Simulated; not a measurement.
# States layer by layer in C/Cu(100)

The density of states of C/Cu(100), projected onto the atoms of each layer (PBE, 6 × 6 k-points in the plane). Symbols along the top name the layers, the dashed line is the Fermi level. The brightest or darkest 1 % of values share one colour.

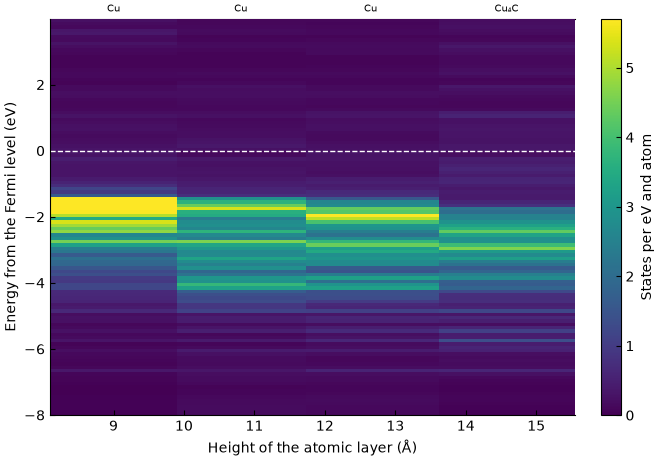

The filled Cu₄C states in this window gather around −2.6 eV: 52 % of them lie within 0.75 eV of it. Within 1 eV of the Fermi level the Cu₄C layer at 14.6 Å has the most states, 0.37 per eV and atom, and the Cu layers at 10.8 and 12.6 Å the fewest, 0.25. There is one C atom to 26.1 Å² of surface. C sits on the upper face alone, in hollows; whether it would rather sit elsewhere isn't told here. The lower face is bare.

Values given without a source come from calculations.

Measured cost: 4.9 min on 4 threads of Arm Neoverse V2, shared host (relaxation of atoms and DOS, PBE, Cu16C, 17 atoms, k-mesh 6×6×1, cutoff 420 eV).
